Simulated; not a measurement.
C₆₂As (charge +1): geometry relaxation (part 1 of 2)

System: C₆₂As (defect cell, 63 atoms in the cell, total charge +1).
Method: DFT, PBEsol, PAW, plane waves.

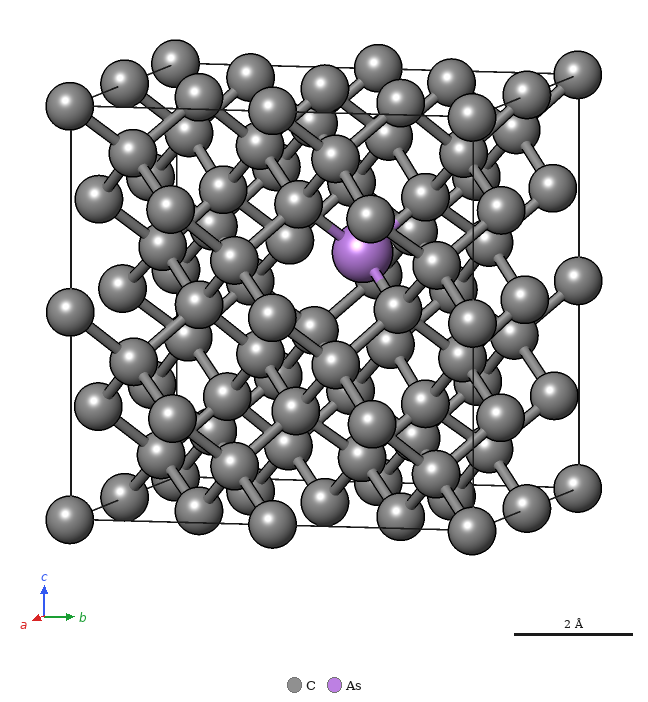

*The structure as given in the input (ball-and-stick view of the cell of the calculation, seen slightly off an axis). An atom can appear more than once, as a periodic image.*

Near neighbours in the periodic cell (some may lie outside the picture): C has 4 C at 1.46 to 1.61 Å; C has 1 As at 1.50 to 1.53 Å and 3 C at 1.50 to 1.59 Å; C has 3 C at 1.50 to 1.59 Å; As has 3 C at 1.50 to 1.53 Å.

The input:
```yaml
crystal:
  lattice:
    - [7.107606, 0.000000, 0.000000]
    - [0.000000, 7.107606, 0.000000]
    - [0.000000, 0.000000, 7.107606]
  atoms:
    - { symbol: C, position: [0.998080, 0.996413, 0.998363] }
    - { symbol: C, position: [0.000267, 0.998126, 0.500500] }
    - { symbol: C, position: [0.007736, 0.503026, 0.002124] }
    - { symbol: C, position: [0.994867, 0.499051, 0.500185] }
    - { symbol: C, position: [0.500321, 0.001877, 0.001730] }
    - { symbol: C, position: [0.498069, 0.996201, 0.506040] }
    - { symbol: C, position: [0.500265, 0.499837, 0.003273] }
    - { symbol: C, position: [0.120466, 0.121301, 0.125375] }
    - { symbol: C, position: [0.125590, 0.124113, 0.621715] }
    - { symbol: C, position: [0.126004, 0.628195, 0.123386] }
    - { symbol: C, position: [0.125465, 0.621577, 0.622528] }
    - { symbol: C, position: [0.625702, 0.125469, 0.120579] }
    - { symbol: C, position: [0.624564, 0.129207, 0.624048] }
    - { symbol: C, position: [0.628160, 0.625902, 0.127288] }
    - { symbol: C, position: [0.250885, 0.249552, 0.997787] }
    - { symbol: C, position: [0.247114, 0.247460, 0.505002] }
    - { symbol: C, position: [0.252906, 0.749583, 0.999107] }
    - { symbol: C, position: [0.244624, 0.751947, 0.497903] }
    - { symbol: C, position: [0.751232, 0.252612, 0.001620] }
    - { symbol: C, position: [0.749794, 0.252724, 0.499864] }
    - { symbol: C, position: [0.754852, 0.755092, 0.001401] }
    - { symbol: C, position: [0.750930, 0.747175, 0.501878] }
    - { symbol: C, position: [0.375305, 0.376259, 0.122907] }
    - { symbol: C, position: [0.376490, 0.380111, 0.620660] }
    - { symbol: C, position: [0.380145, 0.876099, 0.129780] }
    - { symbol: C, position: [0.373182, 0.874384, 0.628354] }
    - { symbol: C, position: [0.873788, 0.373534, 0.125599] }
    - { symbol: C, position: [0.872954, 0.372855, 0.622895] }
    - { symbol: C, position: [0.873287, 0.874271, 0.119702] }
    - { symbol: C, position: [0.871806, 0.875334, 0.624394] }
    - { symbol: C, position: [0.251311, 0.004544, 0.248543] }
    - { symbol: C, position: [0.250797, 0.000677, 0.750309] }
    - { symbol: C, position: [0.249535, 0.497757, 0.247406] }
    - { symbol: C, position: [0.256997, 0.502183, 0.751434] }
    - { symbol: C, position: [0.752738, 0.002799, 0.247127] }
    - { symbol: C, position: [0.746394, 0.002675, 0.747996] }
    - { symbol: C, position: [0.753155, 0.493929, 0.249790] }
    - { symbol: C, position: [0.748326, 0.499620, 0.749189] }
    - { symbol: C, position: [0.376851, 0.127550, 0.379494] }
    - { symbol: C, position: [0.378267, 0.129846, 0.873656] }
    - { symbol: C, position: [0.373649, 0.629453, 0.374815] }
    - { symbol: C, position: [0.373909, 0.624937, 0.878082] }
    - { symbol: C, position: [0.870617, 0.121739, 0.370705] }
    - { symbol: C, position: [0.879118, 0.121967, 0.875894] }
    - { symbol: C, position: [0.870510, 0.624083, 0.376648] }
    - { symbol: C, position: [0.878433, 0.625768, 0.875913] }
    - { symbol: C, position: [0.999165, 0.252022, 0.250339] }
    - { symbol: C, position: [0.003762, 0.248620, 0.756117] }
    - { symbol: C, position: [0.001699, 0.748843, 0.250181] }
    - { symbol: C, position: [0.005121, 0.746103, 0.746727] }
    - { symbol: C, position: [0.495826, 0.255998, 0.251635] }
    - { symbol: C, position: [0.499821, 0.246768, 0.752093] }
    - { symbol: C, position: [0.500699, 0.749663, 0.248030] }
    - { symbol: C, position: [0.504778, 0.751045, 0.748116] }
    - { symbol: C, position: [0.125904, 0.375297, 0.376760] }
    - { symbol: C, position: [0.123919, 0.372550, 0.877310] }
    - { symbol: C, position: [0.122144, 0.871374, 0.377816] }
    - { symbol: C, position: [0.124826, 0.876775, 0.875069] }
    - { symbol: C, position: [0.628982, 0.373658, 0.371561] }
    - { symbol: C, position: [0.620459, 0.370252, 0.874602] }
    - { symbol: C, position: [0.624332, 0.874611, 0.374740] }
    - { symbol: C, position: [0.623632, 0.877112, 0.869240] }
    - { symbol: As, position: [0.627819, 0.627013, 0.624398] }
  symmetry: { detect: false }
kpoints:
  mp_grid: { grid: [1, 1, 1], shift: [0.25, 0.25, 0.25] }
hamiltonian:
  xc: pbesol
total_charge: 1
scf:
  occupations: { method: fermi_dirac, width: 0.01 }
relax:
  f_tol: 0.03
  max_steps: 80
  escape_saddle: false
  adjacent_minimum: "off"
output:
  forces: true
  eigenvalues: true
  populations: true
  charged_corrections: { epsilon: 5.7 }
```

Machine: 1 × NVIDIA H100 80GB HBM3, 4 threads of AMD EPYC, 65 GiB of memory available, shared host.

Launch command:
```bash
dft run in.yaml --threads 4 --pin off --max-ram 61750MiB --runs-dir r --events-out ev --progress --plain --backend cuda --devices 0, --max-vram 37GiB
```

Log:
```
Pseudopotentials: kind: paw
Functional definition: PBEsol
  exchange = pbesol_x
  correlation = pbesol_c
Crystal: 63 atoms, lattice volume = 359.062 Å³
Basis set: ecut = 420 eV, 7075 PW (Γ), exchange–correlation on 96×96×96 points (8 copies of the dense FFT grid, shifted against one another)
Bands: 194, of which v1, the nominal top of the filled ones, is band 131 counted from 1 (130 counted from 0)
Symmetry: 1 space group operations
k-points: 1
Non-local potential: C, projectors of the file, l = 0: 2, l = 1: 2, l = 2: 1
Non-local potential: As, projectors of the file, l = 0: 2, l = 1: 2, l = 2: 3, l = 3: 1
PAW form: soft (Blöchl's): semilocal exchange-correlation on the pseudo side does not see the compensation charge
PAW frozen core: C, regenerated for the run's functional, and the local potential with it (the file was generated under x = pbe(κ = 0.804, μ = 0.2195149727645171), c = pbe(β = 0.06672455060314922))
PAW frozen core: As, regenerated for the run's functional, and the local potential with it (the file was generated under x = pbe(κ = 0.804, μ = 0.2195149727645171), c = pbe(β = 0.06672455060314922))
PAW one-centre angular grid: C, 110 points (default); XC on 64 Gauss nodes
PAW one-centre angular grid: As, 590 points (default); XC on 64 Gauss nodes
Initial density: superposition of atomic densities (neutral atoms scaled as one to the charged cell's electrons: chi_scale 0, normalization atom), corrected by the library's trained network
Initial wavefunctions: pseudopotential atomic-orbital guess
Functional: x = pbesol(κ = 0.804, μ = 0.12345679012345678), c = pbesol(β = 0.046)
SCF iter   1: F=—  HF=-20100.937573 eV  |F-HF|=—  |Δ(HF+E_count)|=         —  Δρ=1.47e-2  dr2=9.77e-1  ethr=1.77e-3  ⟨swp⟩=6.0  Hψ=851  notcnv=0  defer=22
preconditioner: auto → Resta (q_TF=auto, 2.589 Å⁻¹)  ε∞=4.4  [insulator: Δε(μ)=0.042 eV  Ē_g=16.763 eV  σ=0.010 eV  W_gap=0.79  n_scr=92 (ndim 8)  ℏωp=31.1 eV  f_vac=0.000  D(μ)=38.22/eV (n_scr^D=484)  ε∞_Penn≈4.4]
SCF iter   2: F=—  HF=-20100.879079 eV  |F-HF|=—  |Δ(HF+E_count)|=   5.85e-2  Δρ=1.49e-2  dr2=9.21e-1  ethr=3.73e-4  ⟨swp⟩=2.0  Hψ=226  notcnv=0  defer=51
SCF iter   3: F=—  HF=-20100.849851 eV  |F-HF|=—  |Δ(HF+E_count)|=   2.92e-2  Δρ=9.52e-3  dr2=4.56e-1  ethr=3.52e-4  ⟨swp⟩=2.0  Hψ=140  notcnv=0  defer=51
SCF iter   4: F=—  HF=-20100.839269 eV  |F-HF|=—  |Δ(HF+E_count)|=   1.06e-2  Δρ=1.08e-2  dr2=5.48e-1  ethr=1.74e-4  ⟨swp⟩=2.0  Hψ=140  notcnv=0  defer=55
SCF iter   5: F=—  HF=-20100.827315 eV  |F-HF|=—  |Δ(HF+E_count)|=   1.20e-2  Δρ=1.81e-3  dr2=1.65e-2  ethr=1.74e-4  ⟨swp⟩=2.0  Hψ=140  notcnv=0  defer=55
SCF iter   6: F=—  HF=-20100.829909 eV  |F-HF|=—  |Δ(HF+E_count)|=   2.59e-3  Δρ=6.87e-4  dr2=2.61e-3  ethr=6.28e-6  ⟨swp⟩=2.0  Hψ=203  notcnv=0  defer=55
SCF iter   7: F=—  HF=-20100.829806 eV  |F-HF|=—  |Δ(HF+E_count)|=   1.03e-4  Δρ=4.58e-4  dr2=1.46e-3  ethr=9.97e-7  ⟨swp⟩=1.0  Hψ=139  notcnv=0  defer=55
SCF iter   8: F=—  HF=-20100.829770 eV  |F-HF|=—  |Δ(HF+E_count)|=   3.58e-5  Δρ=3.50e-4  dr2=8.41e-4  ethr=5.58e-7  ⟨swp⟩=1.0  Hψ=139  notcnv=0  defer=55
SCF iter   9: F=—  HF=-20100.829757 eV  |F-HF|=—  |Δ(HF+E_count)|=   1.26e-5  Δρ=2.42e-4  dr2=3.75e-4  ethr=3.21e-7  ⟨swp⟩=1.0  Hψ=139  notcnv=0  defer=55
SCF iter  10: F=—  HF=-20100.829752 eV  |F-HF|=—  |Δ(HF+E_count)|=   5.03e-6  Δρ=1.25e-4  dr2=1.07e-4  ethr=1.43e-7  ⟨swp⟩=1.0  Hψ=139  notcnv=0  defer=55
SCF iter  11: F=—  HF=-20100.829751 eV  |F-HF|=—  |Δ(HF+E_count)|=   1.37e-6  Δρ=6.30e-5  dr2=2.96e-5  ethr=4.09e-8  ⟨swp⟩=1.0  Hψ=139  notcnv=0  defer=55
SCF iter  12: F=—  HF=-20100.829750 eV  |F-HF|=—  |Δ(HF+E_count)|=   4.54e-7  Δρ=8.41e-5  dr2=4.47e-5  ethr=8.59e-9  ⟨swp⟩=11.0  Hψ=896  notcnv=0
SCF iter  13: F=-20100.829746 eV  HF=-20100.829750 eV  |F-HF|=4.41e-6  |Δ(HF+E_count)|=   4.63e-7  Δρ=2.49e-5  dr2=4.90e-6  ethr=8.59e-9  ⟨swp⟩=2.0  Hψ=345  notcnv=0
SCF 1 converged in 13 iterations: F = -20100.829746 eV  dr2 = 4.90e-6
  greatest PAW one-centre occupation: 1.000 electrons in one spin orbital (limit 2), on the As atom at site 62 (counted from 0), in its partial waves of l = 2
relax step   1: F+E_penalty+E_count = -20100.82974556 eV  Δ(F+E_penalty+E_count) = +0.000e0 eV  max|allowed force component| = 1.315e1 eV/Å  Δτ_max = 0.0000 Å  (13 SCF iters, dr2 threshold 2.25e-5 eV, accepted)
Initial density: handed on by an earlier stage of this run
Initial wavefunctions: those handed on with the density
iter 1 solved again at ethr=1.22e-3 eV; its pass at ethr=3.10e-3 eV (dr2=3.19e0 eV) is discarded
SCF iter   1: F=—  HF=-20109.103786 eV  |F-HF|=—  |Δ(HF+E_count)|=         —  Δρ=2.81e-2  dr2=3.14e0  ethr=1.22e-3  ⟨swp⟩=1.0  Hψ=691  notcnv=0  defer=53
preconditioner: auto → Resta (q_TF=auto, 2.589 Å⁻¹)  ε∞=4.4  [insulator: Δε(μ)=0.162 eV  Ē_g=16.824 eV  σ=0.010 eV  W_gap=1.00  n_scr=92 (ndim 8)  ℏωp=31.1 eV  f_vac=0.000  D(μ)=0.12/eV (n_scr^D=0)  ε∞_Penn≈4.4]
SCF iter   2: F=—  HF=-20108.966691 eV  |F-HF|=—  |Δ(HF+E_count)|=   1.37e-1  Δρ=3.13e-2  dr2=4.84e0  ethr=1.20e-3  ⟨swp⟩=3.0  Hψ=278  notcnv=0  defer=53
SCF iter   3: F=—  HF=-20108.661326 eV  |F-HF|=—  |Δ(HF+E_count)|=   3.05e-1  Δρ=1.86e-2  dr2=1.74e0  ethr=1.20e-3  ⟨swp⟩=2.0  Hψ=142  notcnv=0  defer=53
SCF iter   4: F=—  HF=-20108.540585 eV  |F-HF|=—  |Δ(HF+E_count)|=   1.21e-1  Δρ=5.84e-3  dr2=1.43e-1  ethr=6.63e-4  ⟨swp⟩=2.0  Hψ=227  notcnv=0  defer=55
relax step   2: F+E_penalty+E_count = -20108.52771344 eV  Δ(F+E_penalty+E_count) = -7.698e0 eV  max|allowed force component| = 7.025e0 eV/Å  Δτ_max = 0.1394 Å  (12 SCF iters, dr2 threshold 1.00e-4 eV, accepted)
preconditioner: auto → Resta (q_TF=auto, 2.589 Å⁻¹)  ε∞=4.4  [insulator: Δε(μ)=0.057 eV  Ē_g=16.817 eV  σ=0.010 eV  W_gap=0.89  n_scr=92 (ndim 8)  ℏωp=31.1 eV  f_vac=0.000  D(μ)=20.69/eV (n_scr^D=202)  ε∞_Penn≈4.4]
relax step   3: F+E_penalty+E_count = -20111.24784138 eV  Δ(F+E_penalty+E_count) = -2.720e0 eV  max|allowed force component| = 3.922e0 eV/Å  Δτ_max = 0.1970 Å  (11 SCF iters, dr2 threshold 1.00e-4 eV, accepted)
preconditioner: auto → Resta (q_TF=auto, 2.589 Å⁻¹)  ε∞=4.4  [insulator: Δε(μ)=0.024 eV  Ē_g=16.809 eV  σ=0.010 eV  W_gap=0.53  n_scr=92 (ndim 8)  ℏωp=31.1 eV  f_vac=0.000  D(μ)=71.82/eV (n_scr^D=1356)  ε∞_Penn≈4.4]
preconditioner: auto → Kerker (q_TF=auto, 2.589 Å⁻¹)  [metal: Δε(μ)=0.004 eV  Ē_g=16.812 eV  σ=0.010 eV  W_gap=0.09  n_scr=92 (ndim 8)  ℏωp=31.1 eV  f_vac=0.000  D(μ)=99.20/eV (n_scr^D=2102)]
relax step   4: F+E_penalty+E_count = -20112.18088411 eV  Δ(F+E_penalty+E_count) = -9.330e-1 eV  max|allowed force component| = 2.448e0 eV/Å  Δτ_max = 0.2000 Å  (7 SCF iters, dr2 threshold 1.00e-4 eV, accepted)
preconditioner: auto → Kerker (q_TF=auto, 2.589 Å⁻¹)  [metal: Δε(μ)=0.011 eV  Ē_g=16.811 eV  σ=0.010 eV  W_gap=0.26  n_scr=92 (ndim 8)  ℏωp=31.1 eV  f_vac=0.000  D(μ)=93.37/eV (n_scr^D=1934)]
relax step   5: F+E_penalty+E_count = -20112.71030738 eV  Δ(F+E_penalty+E_count) = -5.294e-1 eV  max|allowed force component| = 5.753e-1 eV/Å  Δτ_max = 0.1953 Å  (8 SCF iters, dr2 threshold 1.00e-4 eV, accepted)
preconditioner: auto → Resta (q_TF=auto, 2.589 Å⁻¹)  ε∞=4.4  [insulator: Δε(μ)=0.025 eV  Ē_g=16.816 eV  σ=0.010 eV  W_gap=0.55  n_scr=92 (ndim 8)  ℏωp=31.1 eV  f_vac=0.000  D(μ)=69.63/eV (n_scr^D=1236)  ε∞_Penn≈4.4]
relax step   6: F+E_penalty+E_count = -20112.76672368 eV  Δ(F+E_penalty+E_count) = -5.642e-2 eV  max|allowed force component| = 1.638e-1 eV/Å  Δτ_max = 0.0601 Å  (8 SCF iters, dr2 threshold 2.07e-5 eV, accepted)
preconditioner: auto → Resta (q_TF=auto, 2.589 Å⁻¹)  ε∞=4.4  [insulator: Δε(μ)=0.041 eV  Ē_g=16.813 eV  σ=0.010 eV  W_gap=0.77  n_scr=92 (ndim 8)  ℏωp=31.1 eV  f_vac=0.000  D(μ)=40.92/eV (n_scr^D=586)  ε∞_Penn≈4.4]
SCF iter   3: F=—  HF=-20112.775011 eV  |F-HF|=—  |Δ(HF+E_count)|=   1.21e-2  Δρ=1.18e-3  dr2=1.05e-2  ethr=9.29e-5  ⟨swp⟩=2.0  Hψ=140  notcnv=0  defer=55
SCF iter   4: F=—  HF=-20112.773595 eV  |F-HF|=—  |Δ(HF+E_count)|=   1.42e-3  Δρ=1.14e-3  dr2=3.81e-3  ethr=4.02e-6  ⟨swp⟩=2.0  Hψ=157  notcnv=0  defer=55
SCF iter   5: F=—  HF=-20112.772636 eV  |F-HF|=—  |Δ(HF+E_count)|=   9.59e-4  Δρ=2.93e-4  dr2=5.77e-4  ethr=1.45e-6  ⟨swp⟩=1.0  Hψ=139  notcnv=0  defer=55
SCF iter   6: F=—  HF=-20112.775563 eV  |F-HF|=—  |Δ(HF+E_count)|=   2.93e-3  Δρ=4.06e-4  dr2=1.07e-3  ethr=2.20e-7  ⟨swp⟩=2.0  Hψ=144  notcnv=0  defer=55
SCF iter   7: F=—  HF=-20112.775545 eV  |F-HF|=—  |Δ(HF+E_count)|=   1.76e-5  Δρ=3.65e-4  dr2=8.31e-4  ethr=2.20e-7  ⟨swp⟩=1.0  Hψ=139  notcnv=0  defer=55
SCF iter   8: F=—  HF=-20112.775525 eV  |F-HF|=—  |Δ(HF+E_count)|=   2.07e-5  Δρ=2.19e-4  dr2=2.79e-4  ethr=2.20e-7  ⟨swp⟩=1.0  Hψ=139  notcnv=0  defer=55
SCF iter   9: F=—  HF=-20112.775515 eV  |F-HF|=—  |Δ(HF+E_count)|=   9.84e-6  Δρ=5.37e-5  dr2=1.61e-5  ethr=1.07e-7  ⟨swp⟩=1.0  Hψ=139  notcnv=0  defer=55
SCF iter  10: F=-20112.775513 eV  HF=-20112.775514 eV  |F-HF|=1.15e-6  |Δ(HF+E_count)|=   9.16e-7  Δρ=1.53e-5  dr2=1.33e-6  ethr=6.40e-10  ⟨swp⟩=9.0  Hψ=856  notcnv=0
SCF 7 converged in 10 iterations: F = -20112.775513 eV  dr2 = 1.33e-6
relax step   7: F+E_penalty+E_count = -20112.77551285 eV  Δ(F+E_penalty+E_count) = -8.789e-3 eV  max|allowed force component| = 5.122e-2 eV/Å  Δτ_max = 0.0084 Å  (10 SCF iters, dr2 threshold 1.68e-6 eV, accepted)
SCF iter   1: F=—  HF=-20112.776679 eV  |F-HF|=—  |Δ(HF+E_count)|=         —  Δρ=3.01e-3  dr2=4.46e-2  ethr=9.82e-5  ⟨swp⟩=2.0  Hψ=239  notcnv=0  defer=27
preconditioner: auto → Kerker (q_TF=auto, 2.589 Å⁻¹)  [metal: Δε(μ)=0.009 eV  Ē_g=16.812 eV  σ=0.010 eV  W_gap=0.23  n_scr=92 (ndim 8)  ℏωp=31.1 eV  f_vac=0.000  D(μ)=94.57/eV (n_scr^D=1934)]
SCF iter   2: F=—  HF=-20112.775651 eV  |F-HF|=—  |Δ(HF+E_count)|=   1.03e-3  Δρ=1.64e-3  dr2=7.27e-3  ethr=1.70e-5  ⟨swp⟩=2.0  Hψ=225  notcnv=0  defer=55
SCF iter   3: F=—  HF=-20112.774593 eV  |F-HF|=—  |Δ(HF+E_count)|=   1.06e-3  Δρ=3.37e-4  dr2=8.54e-4  ethr=2.78e-6  ⟨swp⟩=1.0  Hψ=139  notcnv=0  defer=55
SCF iter   4: F=—  HF=-20112.773856 eV  |F-HF|=—  |Δ(HF+E_count)|=   7.37e-4  Δρ=1.38e-4  dr2=1.92e-4  ethr=3.26e-7  ⟨swp⟩=2.0  Hψ=155  notcnv=0  defer=55
SCF iter   5: F=—  HF=-20112.775140 eV  |F-HF|=—  |Δ(HF+E_count)|=   1.28e-3  Δρ=1.54e-4  dr2=1.62e-4  ethr=7.34e-8  ⟨swp⟩=1.0  Hψ=139  notcnv=0  defer=55
SCF iter   6: F=—  HF=-20112.775141 eV  |F-HF|=—  |Δ(HF+E_count)|=   4.36e-7  Δρ=5.43e-5  dr2=1.57e-5  ethr=6.17e-8  ⟨swp⟩=1.0  Hψ=139  notcnv=0  defer=55
SCF iter   7: F=—  HF=-20112.775963 eV  |F-HF|=—  |Δ(HF+E_count)|=   8.22e-4  Δρ=2.08e-5  dr2=1.66e-6  ethr=5.99e-9  ⟨swp⟩=2.0  Hψ=144  notcnv=0  defer=55
SCF iter   8: F=-20112.775963 eV  HF=-20112.775963 eV  |F-HF|=3.82e-8  |Δ(HF+E_count)|=   1.49e-7  Δρ=4.07e-6  dr2=6.01e-8  ethr=3.82e-11  ⟨swp⟩=8.0  Hψ=911  notcnv=0
SCF 8 converged in 8 iterations: F = -20112.775963 eV  dr2 = 6.01e-8
relax step   8: F+E_penalty+E_count = -20112.77596283 eV  Δ(F+E_penalty+E_count) = -4.500e-4 eV  max|allowed force component| = 1.694e-2 eV/Å  Δτ_max = 0.0022 Å  (8 SCF iters, accepted)
```

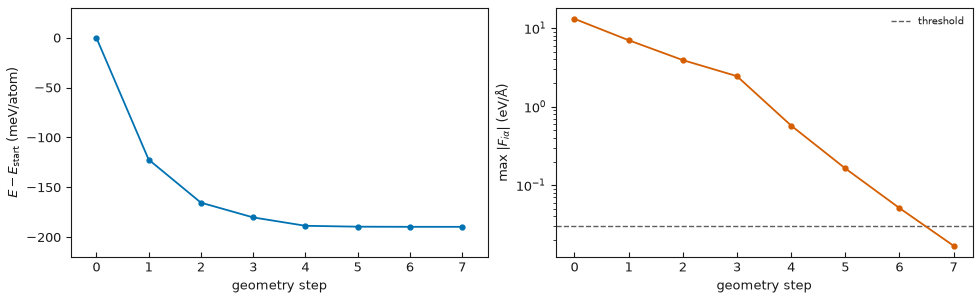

*Progress of the relaxation, step by step (the first geometry is step 0 here and step 1 in the log).*

Cost: the PBEsol relaxation behind this (63 atoms in its input) took 16 s of wall time on one NVIDIA H100 GPU, with 4 threads of AMD EPYC 7R13. The machine was shared with other jobs. The program was a development build.
